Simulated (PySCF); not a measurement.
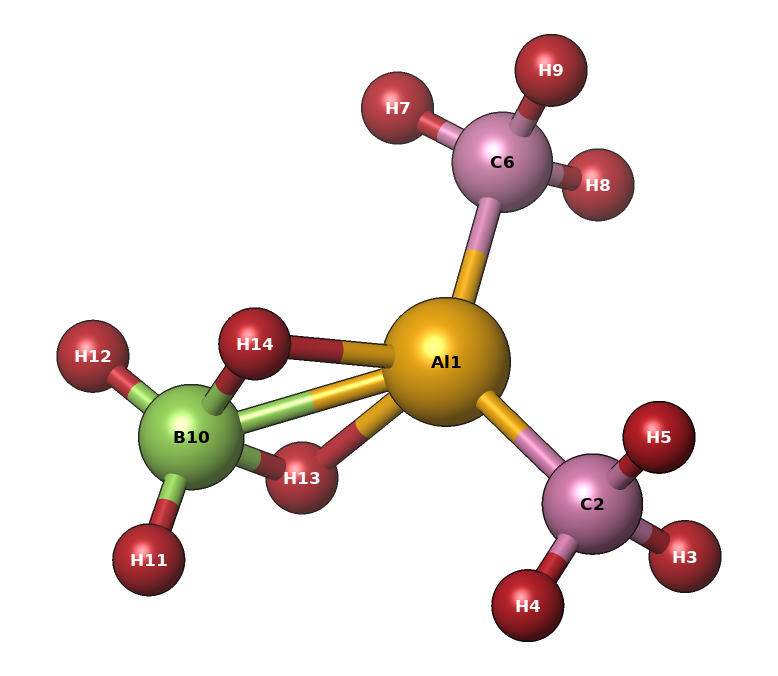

Numbered structure. Computed geometry: PBE0-D3(BJ)/def2-SVP optimisation. No frequency run is at hand to confirm it as a minimum.

Give the bond lengths.

| bond | length (Å) |
| --- | --- |
| Al1–C2 | 1.947 |
| Al1–C6 | 1.947 |
| Al1–B10 | 2.185 |
| Al1–H13 | 1.776 |
| Al1–H14 | 1.775 |
| C2–H3 | 1.104 |
| C2–H4 | 1.101 |
| C2–H5 | 1.103 |
| C6–H7 | 1.101 |
| C6–H8 | 1.103 |
| C6–H9 | 1.103 |
| B10–H11 | 1.209 |
| B10–H12 | 1.209 |
| B10–H13 | 1.283 |
| B10–H14 | 1.284 |

The PBE0-D3(BJ)/def2-SVP geometry optimisation behind this (14 atoms in its input) took 59 s on one thread of Arm Neoverse V1, with a peak memory of 0.44 GiB. The host was shared, so the time is rough.
